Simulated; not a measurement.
# In: one candidate of a structure search, part 3 of 4

The task: take a trial cell of In to zero force and stress, then test the end with a random kick.

DFT PBE, scalar-relativistic, plane waves, PAW.

**4. Changing settings: xc_grid 2, mp_grid.shift [0.5, 0.5, 0.5], chi_scale 0.1**

input.yaml

```yaml
crystal:
  lattice:
    - [3.41821245, 0.0, 0.0]
    - [-1.709106225, 2.9602588172, 0.0]
    - [0.0, 0.0, 19.06268232]
  atoms:
    - { symbol: In, position: [0.0, 0.0, 0.7850552284] }
    - { symbol: In, position: [0.3333333333, 0.6666666667, 0.9277779106] }
    - { symbol: In, position: [0.6666666667, 0.3333333333, 0.0722220894] }
    - { symbol: In, position: [0.0, 0.0, 0.2149447716] }
    - { symbol: In, position: [0.6666666667, 0.3333333333, 0.3570502567] }
    - { symbol: In, position: [0.0, 0.0, 0.5] }
    - { symbol: In, position: [0.3333333333, 0.6666666667, 0.6429497433] }
basis:
  ecutwfc: 420
  xc_grid: 2
kpoints:
  mp_grid: { grid: [12, 12, 2], shift: [0.5, 0.5, 0.5] }
hamiltonian:
  xc: pbe
scf:
  occupations: { method: gaussian, width: 0.1 }
  initial_density: { chi_scale: 0.1 }
output:
  forces: true
  eigenvalues: true
  stress: true
```

On the command line:

```sh
$ dft run input.yaml --threads 1 --pin off --max-ram 2560MiB --backend cpu --events-out ev --progress --plain --runs-dir out
```

The log of the run, cut to the lines that bear on the results:

```text
Warning: crystal.symmetry: narrowed to the stabiliser of the k-point mesh — unitary ops 12 → 4; excluded 8 operations that carry a point of the 12×12×2 mesh (shift [0.5, 0.5, 0.5]) off the mesh (the run samples exactly the mesh kpoints.mp_grid names, as under crystal.symmetry.detect: [...]
Warning: RAYON_NUM_THREADS=1 ignored (pool sized by the plan → 1); use --threads N
[...]
Pseudopotentials: kind: paw
Pseudopotential: In, paw, valence charge 13, recommended cutoff 420 eV (normal), In.paw
Functional definition: PBE
[...]
Crystal: 7 atoms, lattice volume = 192.891 Å³
[...]
  atom   1  In     0.00385440    -0.00222534     0.02109495
  atom   2  In    -0.00447116     0.00258142     0.02513843
  atom   3  In     0.00447116    -0.00258142    -0.02513843
  atom   4  In    -0.00385440     0.00222534    -0.02109495
  atom   5  In    -0.00096679     0.00055818     0.00959675
  atom   6  In     0.00000000    -0.00000000     0.00000000
  atom   7  In     0.00096679    -0.00055818    -0.00959675
[...]
--- Stress (GPa, compression-positive) ---
       -0.447480       0.122474      -0.068996
        0.122474      -0.306060       0.039835
       -0.068996       0.039835       0.968063
  P = ⅓ Tr σ = 0.0715 GPa (0.715 kbar)
--- Band table (eV; the first three rows and the last of 78) ---
[...]
```

Wall time 28 s (1 thread of Arm Neoverse V2, shared host); peak memory 0.74 GiB.

| run | ending | energy change | pressure (GPa) | gap (eV) | force (eV/Å) | cycles | time |
| --- | --- | --- | --- | --- | --- | --- | --- |
| step 3 | converged | 0 | 0.0 | 0.00 | 0.00 | - | 1.9 min |
| variant | converged | +6.0 meV/atom | 0.1 | 0.00 | 0.03 | 7 | 28 s |

Changing the numerical grids, k-point mesh and start moves the energy by +6.0 meV/atom, and the largest force goes from 0.00 to 0.03 eV/Å. Of the settings changed, the mesh is the one that moves energies this far.

**5. Reference for the kick test**

input.yaml

```yaml
crystal:
  lattice:
    - [3.41821245, 0.0, 0.0]
    - [-1.709106225, 2.9602588172, 0.0]
    - [0.0, 0.0, 19.06268232]
  atoms:
    - { symbol: In, position: [0.0, 0.0, 0.7850552284] }
    - { symbol: In, position: [0.3333333333, 0.6666666667, 0.9277779106] }
    - { symbol: In, position: [0.6666666667, 0.3333333333, 0.0722220894] }
    - { symbol: In, position: [0.0, 0.0, 0.2149447716] }
    - { symbol: In, position: [0.6666666667, 0.3333333333, 0.3570502567] }
    - { symbol: In, position: [1.0, 0.0, 0.5] }
    - { symbol: In, position: [0.3333333333, 0.6666666667, 0.6429497433] }
basis:
  ecutwfc: 420
kpoints:
  mp_grid: { grid: [6, 6, 1] }
hamiltonian:
  xc: pbe
scf:
  occupations: { method: gaussian, width: 0.2 }
  lower_state_search: "off"
output:
  forces: true
  stress: true
  eigenvalues: true
```

On the command line:

```sh
$ dft run input.yaml --threads 1 --pin off --max-ram 2560MiB --backend cpu --events-out ev --progress --plain --runs-dir out
```

The log of the run, cut to the lines that bear on the results:

```text
[...]
SCF converged after 7 iterations
Free energy (F): -39185.060890 eV
[...]
E sigma→0 (E₀):  -39185.006808 eV
Entropy (-TS):   -0.108165 eV (-15.452 meV/atom)
Fermi energy:    9.242634 eV
[...]
--- Forces (eV/Å), atoms counted from 1 ---
  atom   1  In     0.00000000    -0.00000000     0.03062188
  atom   2  In    -0.00000000    -0.00000000     0.06557946
  atom   3  In     0.00000000     0.00000000    -0.06557946
  atom   4  In    -0.00000000     0.00000000    -0.03062188
  atom   5  In     0.00000000    -0.00000000     0.02908300
  atom   6  In     0.00000000    -0.00000000     0.00000000
  atom   7  In     0.00000000     0.00000000    -0.02908300
[...]
--- Stress (GPa, compression-positive) ---
       -0.275716       0.000000       0.000000
        0.000000      -0.275716       0.000000
        0.000000       0.000000       0.685047
  P = ⅓ Tr σ = 0.0445 GPa (0.445 kbar)
--- Band table (eV; the first three rows and the last of 7) ---
[...]
```

It took 2.9 s on 1 thread of Arm Neoverse V2, shared host; peak memory 0.41 GiB.

The cell holds 7 atoms.

**6. Kicked and relaxed without symmetry**

Atoms are moved at random (σ = 0.05 Å a coordinate) and the cell is strained at random (σ = 1.5 % a component).

input.yaml

```yaml
crystal:
  lattice:
    - [3.4770712875, 0.0653033759, 0.016497088]
    - [-1.6819812612, 2.9351696262, -0.0364694869]
    - [0.0920009368, -0.1817296741, 19.0832180052]
  atoms:
    - { symbol: In, position: [-0.0260840317, -0.0090895993, 0.7853637312] }
    - { symbol: In, position: [0.3206278845, 0.6877118836, 0.9277919369] }
    - { symbol: In, position: [0.7029659048, 0.3361072439, 0.0741046656] }
    - { symbol: In, position: [-0.0042067019, -0.0128890227, 0.2136861487] }
    - { symbol: In, position: [0.6625588425, 0.3285685565, 0.3555188009] }
    - { symbol: In, position: [1.0080283037, 0.0067343113, 0.5018816259] }
    - { symbol: In, position: [0.3361097981, 0.6628566267, 0.6416530908] }
basis:
  ecutwfc: 420
kpoints:
  mp_grid: { grid: [6, 6, 1] }
hamiltonian:
  xc: pbe
scf:
  occupations: { method: gaussian, width: 0.2 }
  lower_state_search: "off"
output:
  forces: true
  stress: true
  eigenvalues: true
relax:
  adjacent_minimum: "off"
  f_tol: 0.025
  max_steps: 60
  cell: { stress_tol: 0.25 }
```

On the command line:

```sh
$ dft run input.yaml --threads 1 --pin off --max-ram 2560MiB --backend cpu --events-out ev --progress --plain --runs-dir out
```

The log of the run:

```text
Warning: RAYON_NUM_THREADS=1 ignored (pool sized by the plan → 1); use --threads N
[... 8 set-up lines as earlier in the session ...]
Crystal: 7 atoms, lattice volume = 196.833 Å³
Basis set: ecut = 420 eV, 3847 PW (Γ), exchange–correlation on 48×48×256 points (8 copies of the dense FFT grid, shifted against one another)
Bands: 55, of which v1, the nominal top of the filled ones, is band 46 counted from 1 (45 counted from 0)
Symmetry: 1 space group operations
Space group: P1 (ITA 1), of the structure as read, at distance tolerance 5.8e-5 Å
k-points: 20 of 36 (time reversal used)
[... 6 set-up lines as earlier in the session ...]
SCF iter   1: F=—  HF=-39185.043471 eV  |F-HF|=—  |Δ(HF+E_count)|=         —  Δρ=1.40e-3  dr2=8.15e-3  ethr=1.77e-3  ⟨swp⟩=6.3  Hψ=4018  notcnv=0
preconditioner: auto → Kerker (q_TF=auto, 2.399 Å⁻¹)  [metal: Δε(μ)=0.023 eV  Ē_g=14.778 eV  σ=0.200 eV  W_gap=0.06  n_scr=56 (ndim 8)  ℏωp=25.2 eV  f_vac=0.000  D(μ)=4.32/eV (n_scr^D=12)]
SCF iter   2: F=—  HF=-39185.036004 eV  |F-HF|=—  |Δ(HF+E_count)|=   7.47e-3  Δρ=6.35e-4  dr2=4.49e-3  ethr=8.95e-6  ⟨swp⟩=2.0  Hψ=2101  notcnv=0
SCF iter   3: F=—  HF=-39185.035810 eV  |F-HF|=—  |Δ(HF+E_count)|=   1.94e-4  Δρ=4.52e-4  dr2=1.15e-3  ethr=4.94e-6  ⟨swp⟩=2.0  Hψ=1960  notcnv=0
SCF iter   4: F=—  HF=-39185.035768 eV  |F-HF|=—  |Δ(HF+E_count)|=   4.23e-5  Δρ=2.26e-4  dr2=1.15e-4  ethr=1.26e-6  ⟨swp⟩=1.4  Hψ=1062  notcnv=0
SCF iter   5: F=—  HF=-39185.035726 eV  |F-HF|=—  |Δ(HF+E_count)|=   4.15e-5  Δρ=6.12e-5  dr2=5.97e-6  ethr=1.27e-7  ⟨swp⟩=2.0  Hψ=1959  notcnv=0
SCF iter   6: F=—  HF=-39185.035711 eV  |F-HF|=—  |Δ(HF+E_count)|=   1.54e-5  Δρ=2.09e-5  dr2=7.86e-7  ethr=6.56e-9  ⟨swp⟩=2.7  Hψ=1978  notcnv=0
SCF iter   7: F=-39185.035711 eV  HF=-39185.035711 eV  |F-HF|=1.17e-8  |Δ(HF+E_count)|=   2.28e-7  Δρ=2.26e-6  dr2=1.98e-8  ethr=1.10e-10  ⟨swp⟩=8.1  Hψ=5325  notcnv=0
SCF 1 converged in 7 iterations: F = -39185.035711 eV  dr2 = 1.98e-8
relax step   1: F+E_penalty+E_count = -39185.03571067 eV  Δ(F+E_penalty+E_count) = +0.000e0 eV  max|allowed force component| = 1.730e-1 eV/Å  Δτ_max = 0.0000 Å  P = -0.590 GPa  Ω = 196.833 Å³  (7 SCF iters, dr2 threshold 1.00e-7 eV, accepted)
[... from here on, the SCF cycles and remarks between the steps are left out ...]
relax step   2: F+E_penalty+E_count = -39185.12349454 eV  Δ(F+E_penalty+E_count) = -8.778e-2 eV  max|allowed force component| = 2.827e-2 eV/Å  Δτ_max = 0.0538 Å  P = -0.199 GPa  Ω = 193.487 Å³  energy of the carried Pulay correction = +8.353e-4 eV  (5 SCF iters, dr2 threshold 7.00e-7 eV, accepted)
relax step   3: F+E_penalty+E_count = -39185.19157238 eV  Δ(F+E_penalty+E_count) = -6.808e-2 eV  max|allowed force component| = 5.932e-2 eV/Å  Δτ_max = 0.0391 Å  P = +0.571 GPa  Ω = 189.360 Å³  energy of the carried Pulay correction = +1.899e-3 eV  (5 SCF iters, dr2 threshold 7.00e-7 eV, accepted)
relax step   4: F+E_penalty+E_count = -39185.20556206 eV  Δ(F+E_penalty+E_count) = -1.399e-2 eV  max|allowed force component| = 6.251e-2 eV/Å  Δτ_max = 0.0608 Å  P = -0.189 GPa  Ω = 193.083 Å³  energy of the carried Pulay correction = +9.377e-4 eV  (5 SCF iters, dr2 threshold 7.00e-7 eV, accepted)
relax step   5: F+E_penalty+E_count = -39185.20633720 eV  Δ(F+E_penalty+E_count) = -7.751e-4 eV  max|allowed force component| = 6.124e-2 eV/Å  Δτ_max = 0.1234 Å  P = +0.139 GPa  Ω = 191.667 Å³  energy of the carried Pulay correction = +1.300e-3 eV  (6 SCF iters, dr2 threshold 2.70e-7 eV, accepted)
relax step   6: F+E_penalty+E_count = -39185.21312207 eV  Δ(F+E_penalty+E_count) = -6.785e-3 eV  max|allowed force component| = 1.719e-2 eV/Å  Δτ_max = 0.0184 Å  P = +0.045 GPa  Ω = 191.898 Å³  energy of the carried Pulay correction = +1.240e-3 eV  (5 SCF iters, dr2 threshold 7.00e-7 eV, accepted)
relax step   7: F+E_penalty+E_count = -39185.21600865 eV  Δ(F+E_penalty+E_count) = -2.887e-3 eV  max|allowed force component| = 1.238e-2 eV/Å  Δτ_max = 0.0469 Å  P = +0.016 GPa  Ω = 191.925 Å³  energy of the carried Pulay correction = +1.234e-3 eV  (7 SCF iters, accepted)
relax step   8: F+E_penalty+E_count = -39185.22361644 eV  Δ(F+E_penalty+E_count) = -7.608e-3 eV  max|allowed force component| = 3.936e-2 eV/Å  Δτ_max = 0.1956 Å  P = +0.005 GPa  Ω = 191.819 Å³  energy of the carried Pulay correction = +1.261e-3 eV  (8 SCF iters, accepted)
relax step   9: F+E_penalty+E_count = -39185.23539397 eV  Δ(F+E_penalty+E_count) = -1.178e-2 eV  max|allowed force component| = 5.377e-2 eV/Å  Δτ_max = 0.1959 Å  P = -0.011 GPa  Ω = 191.838 Å³  energy of the carried Pulay correction = +1.256e-3 eV  (6 SCF iters, dr2 threshold 2.09e-7 eV, accepted)
relax step  10: F+E_penalty+E_count = -39185.25097068 eV  Δ(F+E_penalty+E_count) = -1.558e-2 eV  max|allowed force component| = 2.248e-2 eV/Å  Δτ_max = 0.1961 Å  P = -0.007 GPa  Ω = 191.905 Å³  energy of the carried Pulay correction = +1.239e-3 eV  (6 SCF iters, dr2 threshold 6.36e-7 eV, accepted)
relax step  11: F+E_penalty+E_count = -39185.15457073 eV  Δ(F+E_penalty+E_count) = +9.640e-2 eV  max|allowed force component| = 4.450e-1 eV/Å  Δτ_max = 0.1637 Å  P = +0.139 GPa  Ω = 192.074 Å³  energy of the carried Pulay correction = +1.195e-3 eV  (6 SCF iters, dr2 threshold 7.00e-7 eV, rejected (line search))
relax step  12: F+E_penalty+E_count = -39185.27341610 eV  Δ(F+E_penalty+E_count) = -2.245e-2 eV  max|allowed force component| = 9.929e-3 eV/Å  Δτ_max = 0.0823 Å  P = -0.157 GPa  Ω = 192.442 Å³  energy of the carried Pulay correction = +1.101e-3 eV  (9 SCF iters, accepted)
relax step  13: F+E_penalty+E_count = -39185.28141616 eV  Δ(F+E_penalty+E_count) = -8.000e-3 eV  max|allowed force component| = 3.405e-2 eV/Å  Δτ_max = 0.0967 Å  P = +0.372 GPa  Ω = 189.081 Å³  energy of the carried Pulay correction = +1.973e-3 eV  (6 SCF iters, dr2 threshold 2.37e-7 eV, accepted)
relax step  14: F+E_penalty+E_count = -39185.28981181 eV  Δ(F+E_penalty+E_count) = -8.396e-3 eV  max|allowed force component| = 1.895e-2 eV/Å  Δτ_max = 0.0613 Å  P = +0.283 GPa  Ω = 189.124 Å³  energy of the carried Pulay correction = +1.961e-3 eV  (5 SCF iters, dr2 threshold 7.00e-7 eV, accepted)
relax step  15: F+E_penalty+E_count = -39185.27245087 eV  Δ(F+E_penalty+E_count) = +1.736e-2 eV  max|allowed force component| = 9.577e-2 eV/Å  Δτ_max = 0.0953 Å  P = +0.203 GPa  Ω = 188.766 Å³  energy of the carried Pulay correction = +2.056e-3 eV  (6 SCF iters, dr2 threshold 7.00e-7 eV, rejected (line search))
relax step  16: F+E_penalty+E_count = -39185.27545421 eV  Δ(F+E_penalty+E_count) = +1.436e-2 eV  max|allowed force component| = 8.759e-2 eV/Å  Δτ_max = 0.0902 Å  P = -0.332 GPa  Ω = 192.150 Å³  energy of the carried Pulay correction = +1.176e-3 eV  (8 SCF iters, rejected (line search))
relax step  17: F+E_penalty+E_count = -39185.30045484 eV  Δ(F+E_penalty+E_count) = -1.064e-2 eV  max|allowed force component| = 4.627e-2 eV/Å  Δτ_max = 0.0205 Å  P = -0.033 GPa  Ω = 190.325 Å³  energy of the carried Pulay correction = +1.647e-3 eV  (8 SCF iters, accepted)
relax step  18: F+E_penalty+E_count = -39185.29542616 eV  Δ(F+E_penalty+E_count) = +5.029e-3 eV  max|allowed force component| = 1.764e-1 eV/Å  Δτ_max = 0.0490 Å  P = -0.081 GPa  Ω = 190.289 Å³  energy of the carried Pulay correction = +1.656e-3 eV  (8 SCF iters, dr2 threshold 2.51e-7 eV, rejected (line search))
relax step  19: F+E_penalty+E_count = -39185.30547931 eV  Δ(F+E_penalty+E_count) = -5.024e-3 eV  max|allowed force component| = 2.067e-2 eV/Å  Δτ_max = 0.0308 Å  P = -0.036 GPa  Ω = 190.111 Å³  energy of the carried Pulay correction = +1.703e-3 eV  (11 SCF iters, accepted)
relax step  20: F+E_penalty+E_count = -39185.30611889 eV  Δ(F+E_penalty+E_count) = -6.396e-4 eV  max|allowed force component| = 2.069e-2 eV/Å  Δτ_max = 0.0000 Å  P = -0.023 GPa  Ω = 190.111 Å³  stress off target by 1.88e-1 GPa  SCF on the basis re-selected at this cell (its energy is not comparable with the rows above)  (5 SCF iters)
basis re-selected at this cell: Δ(F+E_penalty+E_count) = -6.396e-4 eV, ΔP = +0.013 GPa vs the last step (what re-selecting the basis moved, of the pressure what is left beyond the Pulay correction that the steps carried, after the strain that the cell walked since its last selection, with what the two solves' SCF thresholds leave and, on support functions, any second-order correction that the steps lacked; it is no measure of the basis error at this ecutwfc). The dense FFT grid was sized anew with the basis: this SCF ran on 24×24×135 points, the steps before it on 24×24×128, so part of this shift can come from that change (see relax.cell in the input reference). This SCF's stress stands 1.88e-1 GPa from its target on what of the cell is left free (relax.cell.stress_tol is 2.50e-1 GPa) and its largest allowed force component is 2.07e-2 eV/Å (relax.f_tol is 2.50e-2 eV/Å): within both
SCF converged after 5 iterations
Free energy (F): -39185.306119 eV
Harris-Foulkes:  -39185.306119 eV  (|F-HF|=9.24e-10)
Internal energy: -39185.281686 eV  (E = F + TS)
E sigma→0 (E₀):  -39185.293902 eV
Entropy (-TS):   -0.024433 eV (-3.490 meV/atom)
Fermi energy:    9.600085 eV
--- Per-component energies (eV) ---
  E_band       = -208.093803
  E_kinetic    = 1686.350971
  E_local      = -7685.170486  (includes V_loc(G=0)·N_el)
  E_nonlocal   = 2562.449380
  E_hartree    = 3009.421782
  E_xc         = -1510.781558
  E_vxc        = -698.190635  (∫ρ·V_xc dr)
  E_paw        = -29064.785018  (= ΣΔE_a)
  E_vpaw       = -2092.376885  (= ΣTr[D̂ρ^β])
  E_aug_tail   = 0.000178  (compensation charges beyond the density's cutoff)
  E_ewald      = -8182.766933
  E_smearing   = -0.024433  (= −TS)
  E_closure    = -0.000000  (closes the sum)
  Σ components = -39185.306119   (vs F -39185.306119, Δ=0.00e0)
--- Forces (eV/Å), atoms counted from 1 ---
  atom   1  In     0.00224816     0.00406856     0.00193341
  atom   2  In     0.00136965     0.00785084     0.01954750
  atom   3  In    -0.00209218    -0.00822620    -0.02068741
  atom   4  In    -0.00098414    -0.00144550    -0.00163217
  atom   5  In     0.00189217    -0.00143042     0.01070584
  atom   6  In    -0.00039059    -0.00080717     0.00107093
  atom   7  In    -0.00204308    -0.00001010    -0.01093808
  max |Σ_I F_I| component: 1.47e-8 eV/Å
--- Stress (GPa, compression-positive) ---
        0.004426       0.046827       0.034946
        0.046827      -0.089122      -0.122986
        0.034946      -0.122986       0.016896
  P = ⅓ Tr σ = -0.0226 GPa (-0.226 kbar)
--- Band table (eV; the first three rows and the last of 20) ---
  k-point 0: bands = ["-4.9194", "-4.9186", "-4.9016", "-4.8950", "-4.8942", "-4.8852", "-4.8817", "-4.8708", "-4.8613", "-4.8610", "-4.8507", "-4.8475", "-4.8438", "-4.8427", "-4.8399", "-4.8398", "-4.8342", "-4.8249", "-4.8244", "-4.8240", "-4.8207", "-4.7286", "-4.7234", "-4.7186", "-4.6988", "-4.6972", "-4.6904", "-4.6636", "-4.6623", "-4.6502", "-4.6483", "-4.6089", "-4.6030", "-4.5649", "-4.5598", "0.4490", "0.8709", "0.8934", "2.1997", "2.2057", "4.3901", "4.3932", "7.7208", "7.7228", "11.6100", "11.6155", "16.1861", "16.2199", "17.9207", "17.9604", "18.1145", "18.1773", "18.4763", "18.4898", "18.5733"]
[... 3 lines left out ...]
--- Relaxed structure (19 steps of the walk, 15 accepted, 1 SCFs on fresh bases) ---
  F+E_penalty+E_count = -39185.30611889 eV   max|allowed force component| = 2.069e-2 eV/Å   (the final SCF, on the basis selected at the relaxed cell)
  cell:  # Å, volume = 190.1109 Å³
    - [3.386772078181683, -0.004473441096814047, -0.005720277876500996]
    - [-1.694408422287661, 2.881396980170043, -0.36339382856067276]
    - [0.008544912534263024, -2.343298277872548, 19.794515820275983]
  atoms:
    - { symbol: In, position: [-0.15353442086672925, -0.3005209663152687, 0.7856099146813199] }
    - { symbol: In, position: [0.2787931182050036, 0.5609449475012429, 0.9282824891022091] }
    - { symbol: In, position: [0.7202941635624664, 0.4360779983401502, 0.07177112891053064] }
    - { symbol: In, position: [0.15059741587551928, 0.297483839568659, 0.2144198877181985] }
    - { symbol: In, position: [0.576382121247105, 0.15500474034622053, 0.356889286161512] }
    - { symbol: In, position: [1.0018408095962539, 0.002839647599505224, 0.49995383591609976] }
    - { symbol: In, position: [0.4256267923803808, 0.84816979295949, 0.6430734575101301] }
```

It took 5.5 min on 1 thread of Arm Neoverse V2, shared host; peak memory 0.46 GiB.

The steps of the relaxation:

```
step  E - E(step 1) (eV/cell)  largest force component (eV/Å)  pressure (GPa)  volume (Å³)
   1                   0.0000                          0.1730           -0.59       196.83
   2                  -0.0878                          0.0283           -0.20       193.49
   3                  -0.1559                          0.0593            0.57       189.36
   4                  -0.1699                          0.0625           -0.19       193.08
   5                  -0.1706                          0.0612            0.14       191.67
   6                  -0.1774                          0.0172            0.04       191.90
   7                  -0.1803                          0.0124            0.02       191.92
   8                  -0.1879                          0.0394            0.00       191.82
   9                  -0.1997                          0.0538           -0.01       191.84
  10                  -0.2153                          0.0225           -0.01       191.90
  11                  -0.1189                          0.4450            0.14       192.07
  12                  -0.2377                          0.0099           -0.16       192.44
  13                  -0.2457                          0.0340            0.37       189.08
  14                  -0.2541                          0.0190            0.28       189.12
  15                  -0.2367                          0.0958            0.20       188.77
  16                  -0.2397                          0.0876           -0.33       192.15
  17                  -0.2647                          0.0463           -0.03       190.32
  18                  -0.2597                          0.1764           -0.08       190.29
  19                  -0.2698                          0.0207           -0.04       190.11
  20                  -0.2704                          0.0207           -0.02       190.11
```

Step 1 is the start. Step 20 repeats the geometry before it on a plane-wave basis chosen anew for that cell, so its energy need not be comparable with the rows above. Steps 11, 15, 16, 18 were tried and not accepted.

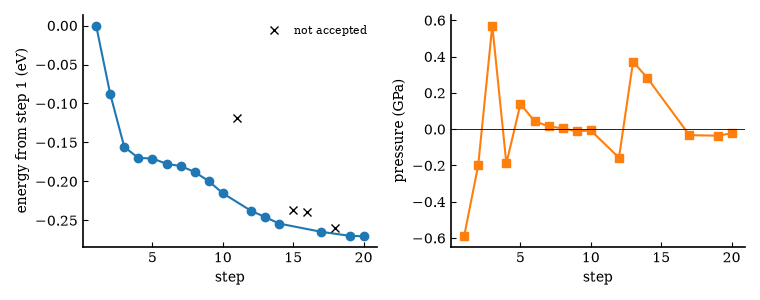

Energy and pressure along the relaxation.

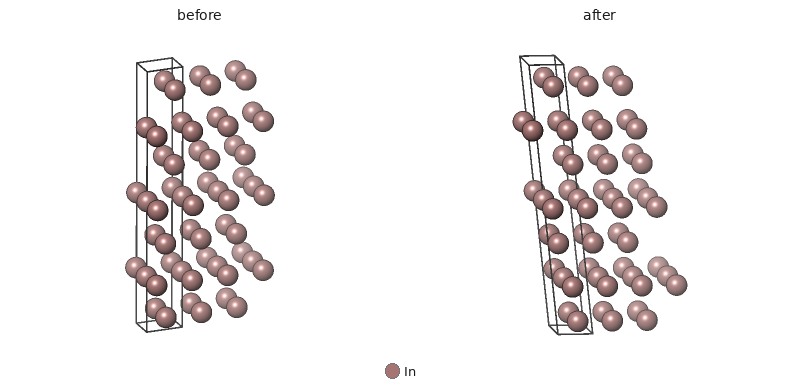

The structure before (left) and after (right) the relaxation, drawn at the same scale.

|  | before | after | change |
| --- | --- | --- | --- |
| a (Å) | 3.478 | 3.387 | -2.6 % |
| b (Å) | 3.383 | 3.362 | -0.6 % |
| c (Å) | 19.084 | 19.933 | +4.4 % |
| α (°) | 91.23 | 102.02 | +11.8 % |
| β (°) | 89.46 | 90.06 | +0.7 % |
| γ (°) | 118.74 | 120.32 | +1.3 % |
| volume (Å³/atom) | 28.12 | 27.16 | -3.4 % |
| shortest distance (Å) | 3.260 | 3.282 | +0.7 % |
| space group (0.01 Å) | P1 | P1 | same |

Against the unmoved cell on the same mesh the energy changed by -41.0 meV/atom and the volume by -1.4 %. At a tolerance of 0.1 Å, which suits this loose relaxation, its space group is R-3m. The end is relaxed again on a finer mesh, to see whether the gain is real. In a metal a coarse mesh leaves noise of tens of meV/atom between unlike cells.

(Continued in part 4 of 4.)
